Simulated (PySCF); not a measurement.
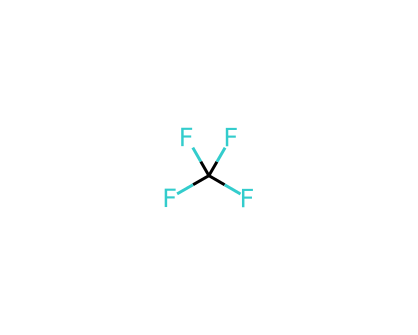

Structural formula above. The computed structure is the end point of a PBE0-D3(BJ)/def2-SVP optimisation. No frequency run is at hand to confirm it as a minimum.

Describe the 3D structure.

Formula CF₄. Its SMILES string is `FC(F)(F)F`. Among its groups: C–F bond. This geometry has Td symmetry. Coordination: 1 C tetrahedral.

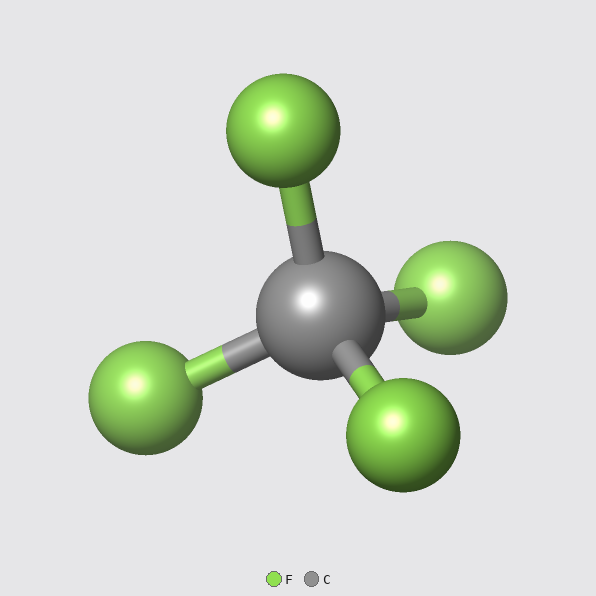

Run time: the PBE0-D3(BJ)/def2-SVP geometry optimisation behind this (5 atoms in its input) took 13 s of wall time on one thread of Arm Neoverse N1, with a peak memory of 0.3 GiB. The host was shared, so the time is rough.
